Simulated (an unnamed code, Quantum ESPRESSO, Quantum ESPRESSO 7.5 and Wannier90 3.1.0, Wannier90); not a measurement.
**Ballistic channels from Wannier functions: straight Al chain, spacing 2.40 Å**

How many channels does the wire offer, and does a small Wannier basis get them right? The wire: straight Al chain, spacing 2.40 Å.

Calculated with Quantum ESPRESSO 7.5 and Wannier90 3.1.0; plane-wave DFT, PBE, PseudoDojo norm-conserving pseudopotentials (cross-check by the unnamed code with PAW datasets).

## 1. The starting structure

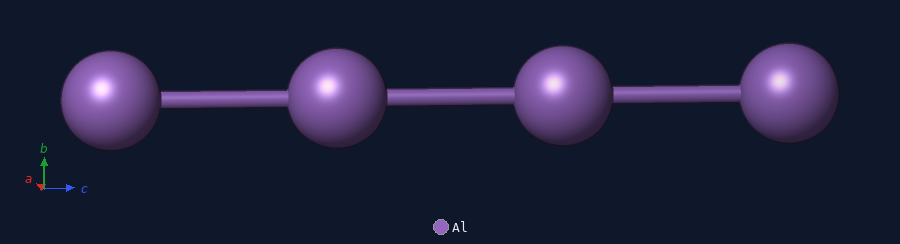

The cell as given, from the side, with the c axis across the page (aluminium purple). 1×1×3 cells are drawn. Some periodic images of atoms are drawn too.

The cell holds 1 atom: 1 Al. Its edges and angles: a = 8.000 Å, b = 8.000 Å, c = 2.400 Å, α = 90.0°, β = 90.0°, γ = 90.0°. Vacuum lies along a and b. The structure's axis is c.

## 2. Self-consistent run

scf.in

```
&control
  prefix = 'scf'
  outdir = './out'
  pseudo_dir = './pseudo'
  calculation = 'scf'
  tprnfor = .true.
/
&system
  ibrav = 0
  nat = 1
  ntyp = 1
  ecutwfc = 32
  ecutrho = 128
  occupations = 'smearing'
  smearing = 'mv'
  degauss = 0.005
/
&electrons
  conv_thr = 1e-07
  mixing_beta = 0.4
  electron_maxstep = 120
  mixing_mode = 'local-TF'
/
ATOMIC_SPECIES
  Al  26.9815  Al.dojo-sr-pbe-0.4.1-standard.upf
CELL_PARAMETERS angstrom
  8.00000000000000 0.00000000000000 0.00000000000000
  0.00000000000000 8.00000000000000 0.00000000000000
  0.00000000000000 0.00000000000000 2.40000000000000
ATOMIC_POSITIONS crystal
  Al  0.000000000000 0.000000000000 0.000000000000
K_POINTS automatic
  1 1 32 0 0 0
```

Launch:

```console
OMP_NUM_THREADS=1 mpirun -n 2 pw.x -nk 2 -in scf.in > scf.out
```

Output:

```text
Program PWSCF v.7.5 starts
[citation notice left out]

     Parallel version (MPI & OpenMP), running on       2 processor cores
     Number of MPI processes:                 2
     Threads/MPI process:                     1

     MPI processes distributed on     1 nodes
[...]
Current dimensions of program PWSCF are:
     Max number of different atomic species (ntypx) = 10
     Max number of k-points (npk) =  40000
     Max angular momentum in pseudopotentials (lmaxx) =  4
     Message from routine setup:
     using ibrav=0 with symmetry is DISCOURAGED, use correct ibrav instead

     K-points division:     npool     =       2
     Subspace diagonalization in iterative solution of the eigenvalue problem:
     a serial algorithm will be used

     G-vector sticks info
     --------------------
     sticks:   dense  smooth     PW     G-vecs:    dense   smooth      PW
     Sum        2337    2337    741                25369    25369    4517

     Using Slab Decomposition

     bravais-lattice index     =            0
     lattice parameter (alat)  =      15.1178  a.u.
     unit-cell volume          =    1036.5442 (a.u.)^3
     number of atoms/cell      =            1
     number of atomic types    =            1
     number of electrons       =         3.00
     number of Kohn-Sham states=            6
     kinetic-energy cutoff     =      32.0000  Ry
     charge density cutoff     =     128.0000  Ry
     scf convergence threshold =      1.0E-07
     mixing beta               =       0.4000
     number of iterations used =            8  local-TF  mixing
     Exchange-correlation= PBE
                           (   1   4   3   4   0   0   0)

     celldm(1)=  15.117809  celldm(2)=   0.000000  celldm(3)=   0.000000
     celldm(4)=   0.000000  celldm(5)=   0.000000  celldm(6)=   0.000000

     crystal axes: (cart. coord. in units of alat)
               a(1) = (   1.000000   0.000000   0.000000 )
               a(2) = (   0.000000   1.000000   0.000000 )
               a(3) = (   0.000000   0.000000   0.300000 )

     reciprocal axes: (cart. coord. in units 2 pi/alat)
               b(1) = (  1.000000  0.000000  0.000000 )
               b(2) = (  0.000000  1.000000  0.000000 )
               b(3) = (  0.000000  0.000000  3.333333 )

     PseudoPot. # 1 for Al read from file:
     ./pseudo/Al.dojo-sr-pbe-0.4.1-standard.upf
     Pseudo is Norm-conserving + core correction, Zval =  3.0
     Generated using ONCVPSP code by D. R. Hamann
     Using radial grid of 1876 points,  6 beta functions with:
                l(1) =   0
                l(2) =   0
                l(3) =   1
                l(4) =   1
                l(5) =   2
                l(6) =   2

     atomic species   valence    mass     pseudopotential
     Al                3.00    26.98150     Al( 1.00)

     16 Sym. Ops., with inversion, found

   Cartesian axes

     site n.     atom                  positions (alat units)
         1        Al     tau(   1) = (   0.0000000   0.0000000   0.0000000  )

     number of k points=    17  Marzari-Vanderbilt smearing, width (Ry)=  0.0050
                       cart. coord. in units 2pi/alat
        k(    1) = (   0.0000000   0.0000000   0.0000000), wk =   0.0625000
        k(    2) = (   0.0000000   0.0000000   0.1041667), wk =   0.1250000
        k(    3) = (   0.0000000   0.0000000   0.2083333), wk =   0.1250000
        k(    4) = (   0.0000000   0.0000000   0.3125000), wk =   0.1250000
        k(    5) = (   0.0000000   0.0000000   0.4166667), wk =   0.1250000
        k(    6) = (   0.0000000   0.0000000   0.5208333), wk =   0.1250000
        k(    7) = (   0.0000000   0.0000000   0.6250000), wk =   0.1250000
        k(    8) = (   0.0000000   0.0000000   0.7291667), wk =   0.1250000
        k(    9) = (   0.0000000   0.0000000   0.8333333), wk =   0.1250000
        k(   10) = (   0.0000000   0.0000000   0.9375000), wk =   0.1250000
[...]
k(   17) = (   0.0000000   0.0000000  -1.6666667), wk =   0.0625000

     Dense  grid:    25369 G-vectors     FFT dimensions: (  60,  60,  18)

     Estimated max dynamical RAM per process >      30.62 MB

     Estimated total dynamical RAM >      55.06 MB

     Initial potential from superposition of free atoms

     starting charge       2.9976, renormalised to       3.0000

     negative rho (up, down):  7.532E-07 0.000E+00
     Starting wfcs are    4 randomized atomic wfcs +    2 random wfcs

     total cpu time spent up to now is        0.4 secs

     per-process dynamical memory:    19.0 Mb

     Self-consistent Calculation

     iteration #  1     ecut=    32.00 Ry     beta= 0.40
     Davidson diagonalization with overlap
     ethr =  1.00E-02,  avg # of iterations =  7.9

     total cpu time spent up to now is        1.3 secs

     total energy              =      -4.49833614 Ry
     estimated scf accuracy    <       0.03243391 Ry

     iteration #  2     ecut=    32.00 Ry     beta= 0.40
[...]
total energy              =      -4.49095790 Ry
     estimated scf accuracy    <       0.01884492 Ry

     iteration #  3     ecut=    32.00 Ry     beta= 0.40
[...]
total energy              =      -4.49287410 Ry
     estimated scf accuracy    <       0.00111763 Ry

     iteration #  4     ecut=    32.00 Ry     beta= 0.40
[...]
total energy              =      -4.49246109 Ry
     estimated scf accuracy    <       0.00091651 Ry

     iteration #  5     ecut=    32.00 Ry     beta= 0.40
[...]
total energy              =      -4.49262050 Ry
     estimated scf accuracy    <       0.00002461 Ry

     iteration #  6     ecut=    32.00 Ry     beta= 0.40
[...]
c_bands:  1 eigenvalues not converged
[...]
total energy              =      -4.49263189 Ry
     estimated scf accuracy    <       0.00000218 Ry

     iteration #  7     ecut=    32.00 Ry     beta= 0.40
[...]
negative rho (up, down):  1.258E-06 0.000E+00

[...]
total energy              =      -4.49263314 Ry
     estimated scf accuracy    <       0.00000056 Ry

     iteration #  8     ecut=    32.00 Ry     beta= 0.40
[...]
End of self-consistent calculation

          k = 0.0000 0.0000 0.0000 (  3169 PWs)   bands (ev):

    -9.1691  -3.1580  -3.1580   0.1200   1.2585   2.2462

          k = 0.0000 0.0000 0.1042 (  3161 PWs)   bands (ev):

    -9.1444  -3.1342  -3.1342   0.1446   1.2840   2.2717

          k = 0.0000 0.0000 0.2083 (  3145 PWs)   bands (ev):

    -9.0704  -3.0627  -3.0627   0.2186   1.3603   2.3476

          k = 0.0000 0.0000 0.3125 (  3140 PWs)   bands (ev):

    -8.9472  -2.9436  -2.9436   0.3412   1.4874   2.4744

          k = 0.0000 0.0000 0.4167 (  3172 PWs)   bands (ev):

    -8.7753  -2.7771  -2.7771   0.5119   1.6653   2.6516

          k = 0.0000 0.0000 0.5208 (  3164 PWs)   bands (ev):

    -8.5550  -2.5628  -2.5628   0.7291   1.8941   2.8795

[...]
the Fermi energy is    -2.7683 ev

!    total energy              =      -4.49263319 Ry
     estimated scf accuracy    <       0.00000005 Ry
     smearing contrib. (-TS)   =      -0.00017819 Ry
     internal energy E=F+TS    =      -4.49245500 Ry

     The total energy is F=E-TS. E is the sum of the following terms:
     one-electron contribution =      -3.91153326 Ry
     hartree contribution      =       2.25383595 Ry
     xc contribution           =      -1.95172633 Ry
     ewald contribution        =      -0.88303136 Ry

     convergence has been achieved in   8 iterations

     Forces acting on atoms (cartesian axes, Ry/au):

     atom    1 type  1   force =     0.00000000    0.00000000    0.00000000

     Total force =     0.000000     Total SCF correction =     0.000000

[...]
=------------------------------------------------------------------------------=
   JOB DONE.
=------------------------------------------------------------------------------=
```

The job ended after 6 s (2 MPI ranks of Arm Neoverse N1, shared host; peak memory 0.12 GiB).

This step gave:

* free energy: -61.1254 eV
* Fermi energy: -2.768 eV

The program's own clock; routines nest. Time by routine:

```
  routine  wall time (s)  calls
    PWSCF           5.41      1
electrons           4.94      1
  c_bands           3.12      8
  cegterg            2.9     72
    h_psi            2.7    398
     fftw           2.61   3178
 vloc_psi           2.49    398
  mix_rho           1.01      8
     ffts           0.55    427
 sum_band           0.51      8
 init_run           0.34      1
 v_of_rho            0.3      9
      fft           0.15    100
init_us_2           0.14    162
```

The run needed 8 iterations to bring the estimated error under 1e-07 Ry.

## 3. Full uniform mesh without symmetry

Wannier90 needs the states on a whole uniform mesh, listed point by point, without symmetry.

nscf.in

```
&control
  prefix = 'nscf'
  outdir = './out'
  pseudo_dir = './pseudo'
  calculation = 'nscf'
/
&system
  ibrav = 0
  nat = 1
  ntyp = 1
  ecutwfc = 32
  ecutrho = 128
  occupations = 'smearing'
  smearing = 'mv'
  degauss = 0.005
  nosym = .true.
  noinv = .true.
  nbnd = 11
/
&electrons
  conv_thr = 1e-09
  mixing_beta = 0.4
  electron_maxstep = 120
  mixing_mode = 'local-TF'
  diago_full_acc = .true.
/
ATOMIC_SPECIES
  Al  26.9815  Al.dojo-sr-pbe-0.4.1-standard.upf
CELL_PARAMETERS angstrom
  8.00000000000000 0.00000000000000 0.00000000000000
  0.00000000000000 8.00000000000000 0.00000000000000
  0.00000000000000 0.00000000000000 2.40000000000000
ATOMIC_POSITIONS crystal
  Al  0.000000000000 0.000000000000 0.000000000000
K_POINTS crystal
16
  0.0000000000 0.0000000000 0.0000000000 0.0625
  0.0000000000 0.0000000000 0.0625000000 0.0625
  0.0000000000 0.0000000000 0.1250000000 0.0625
  0.0000000000 0.0000000000 0.1875000000 0.0625
  0.0000000000 0.0000000000 0.2500000000 0.0625
  0.0000000000 0.0000000000 0.3125000000 0.0625
  0.0000000000 0.0000000000 0.3750000000 0.0625
  0.0000000000 0.0000000000 0.4375000000 0.0625
  0.0000000000 0.0000000000 0.5000000000 0.0625
  0.0000000000 0.0000000000 0.5625000000 0.0625
  0.0000000000 0.0000000000 0.6250000000 0.0625
  0.0000000000 0.0000000000 0.6875000000 0.0625
  0.0000000000 0.0000000000 0.7500000000 0.0625
  0.0000000000 0.0000000000 0.8125000000 0.0625
  0.0000000000 0.0000000000 0.8750000000 0.0625
  0.0000000000 0.0000000000 0.9375000000 0.0625
```

Launch:

```console
cp -r out/scf.save out/nscf.save
cp out/scf.xml out/nscf.xml
OMP_NUM_THREADS=1 mpirun -n 2 pw.x -nk 1 -in nscf.in > nscf.out
```

Output:

```text
[banner, memory and clock lines left out]
Program PWSCF v.7.5 starts
[citation notice left out]

[...]
bravais-lattice index     =            0
     lattice parameter (alat)  =      15.1178  a.u.
     unit-cell volume          =    1036.5442 (a.u.)^3
     number of atoms/cell      =            1
     number of atomic types    =            1
     number of electrons       =         3.00
     number of Kohn-Sham states=           11
     kinetic-energy cutoff     =      32.0000  Ry
     charge density cutoff     =     128.0000  Ry
     Exchange-correlation= PBE
                           (   1   4   3   4   0   0   0)

[...]
PseudoPot. # 1 for Al read from file:
     ./pseudo/Al.dojo-sr-pbe-0.4.1-standard.upf
     Pseudo is Norm-conserving + core correction, Zval =  3.0
     Generated using ONCVPSP code by D. R. Hamann
     Using radial grid of 1876 points,  6 beta functions with:
                l(1) =   0
                l(2) =   0
                l(3) =   1
                l(4) =   1
                l(5) =   2
                l(6) =   2

     atomic species   valence    mass     pseudopotential
     Al                3.00    26.98150     Al( 1.00)

     No symmetry found

[...]
number of k points=    16  Marzari-Vanderbilt smearing, width (Ry)=  0.0050
[...]
Dense  grid:    25369 G-vectors     FFT dimensions: (  60,  60,  18)

     The potential is recalculated from file :
     ./out/nscf.save/charge-density

     Starting wfcs are    4 randomized atomic wfcs +    7 random wfcs

     Band Structure Calculation
     Davidson diagonalization with overlap

     ethr =  3.33E-11,  avg # of iterations = 69.1

     End of band structure calculation

          k = 0.0000 0.0000 0.0000 (  3169 PWs)   bands (ev):

    -9.1718  -3.1597  -3.1597   0.1176   1.2579   2.2455   3.0826   3.0826
     3.4947   5.5823   5.8347

          k = 0.0000 0.0000 0.2083 (  3145 PWs)   bands (ev):

    -9.0730  -3.0644  -3.0644   0.2161   1.3596   2.3468   3.1831   3.1831
     3.5849   5.6827   5.9335

[...]
the Fermi energy is    -2.7693 ev
     (compare with:    -2.7683 eV, computed in scf)

[...]
```

It took 11 s on 2 MPI ranks; peak memory 0.09 GiB; 21 s of CPU time.

Read from the output:

```
Fermi energy : -2.769 eV
```

The program's own clock; routines nest. Time by routine:

```
     routine  wall time (s)  calls
       PWSCF          10.01      1
   electrons           9.83      1
     c_bands           9.83      1
     cegterg           9.57     63
       h_psi            8.2   1184
    vloc_psi            7.7   1184
        fftw           7.06  14088
h_psi:calbec           0.25   1184
      calbec           0.24   1184
     cdiaghg           0.21   1121
  add_vuspsi            0.2   1184
    init_run            0.1      1
       g_psi           0.08   1105
      hinit0           0.06      1
```

[end of part 1 of 5]

[Logs are printed without paths, hosts, clocks, repeated set-up lines and the standing remarks that a program may print on its own settings, such as how far it seeks lower states.]

[Hosts, paths, dates, database ids (printed as entryN), source tags and the programs' standing remarks are cut or masked in the printed files.]

[Maps of the electrostatic potential energy from the unnamed code leave out the sawtooth potential of an applied field or a dipole correction, so their vacuum need not be flat; planar profiles and work functions include it.]
